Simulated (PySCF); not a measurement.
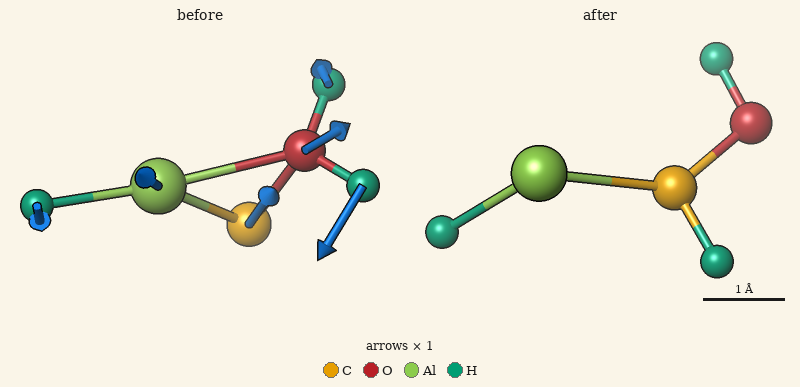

The structure of CH$_{3}$AlO before (left) and after (right) a relaxation, at one scale. The blue arrows give the displacements, at their true length.

Style: ball-and-stick. Shown from a free direction.

It is one of the separated reactants of a reaction.

Computed with RKS PBE-D4/def2-SVP, density fitting (PySCF). 

**What changed between the two?**

After 87 geometry steps the energy has fallen by 655.5 kJ/mol. The atom that moves furthest after the best rigid fit is an H atom (1.11 Å). Largest moves by element: H 1.11 Å, C 1.08 Å, O 0.86 Å, Al 0.76 Å. Among the contacts that change: Al–O 1.881 → 3.082 Å, H–O 0.970 → 1.985 Å, C–H 2.063 → 1.122 Å, Al–C 1.706 → 1.946 Å. New bonds form, among them: C–H (2.06 → 1.12 Å). Bonds break, among them: Al–O (1.88 → 3.08 Å), H–O (0.97 → 1.99 Å). Bond angles that change, for instance: O–C–Al 71.9° → 138.1°, C–Al–H 139.1° → 110.3°, C–O–H 112.6° → 108.8°. Groups turn about C–O by about 80°, Al–C by about 55°.

Cost: the PySCF run behind this (6 atoms in its input) needed 4.3 min (wall time) on 2 threads of Intel Xeon Platinum 8581C. The host was shared with other jobs.
